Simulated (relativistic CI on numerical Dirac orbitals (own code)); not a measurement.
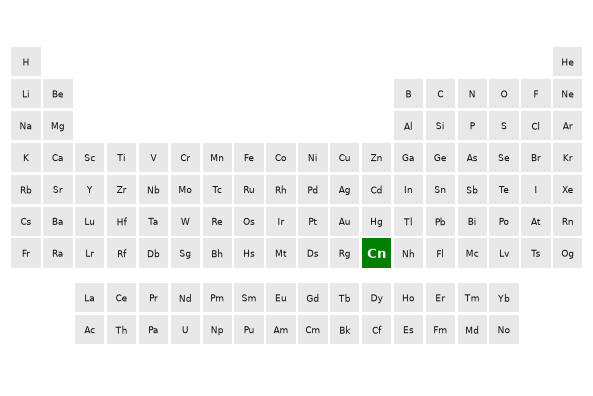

**Figure 1.** The place of copernicium in the periodic table.

Run report: Cn³⁺, relativistic CI calculation

- system: Cn³⁺.
- method: Dirac-Coulomb-Breit CI, KLI orbitals optimised for each configuration, model QED (radiative potential, 1s self-energy scaled to tabulated hydrogen-like ionisation energies), numerical settings as typed (relativistic CI on numerical Dirac orbitals, in-house)

### The input
```
atom Cn  Z=112  charge=3  electrons=109
nucleus A=285  rms_radius_fm=6.0716
hamiltonian dirac-coulomb  breit=on  qed=on  c_scale=1
orbitals kli  potential=per-configuration
slater_scale 1
correlation none
mixing on
grid step=0.0125 r_max=80.9
scf mixing=0.4 start=green max_iterations=82 tolerance=2e-08 node_fill=0.05
configurations
  [Rn] 5f14 6d7 7s2
  [Rn] 5f14 6d8 7s
  [Rn] 5f14 6d9
  [Rn] 5f14 6d8 7p
  [Rn] 5f14 6d7 7s 7p 8s
end
```

The run was one of a batch that the task file lists, launched with:
```bash
python <driver script> task.json out
```

The program writes its results to a structured record and prints no log; tables and figures of this report are taken from that record.

### What the run reported

- outcome: refused by the program
- hardware: 1 CPU thread, shared host

### Diagnosis

One thing in this input was made wrong on purpose: configuration. The program refused the input; the driver noted: configuration [Rn] 5f14 6d7 7s 7p 8s has 110 electrons, the ion has 109.
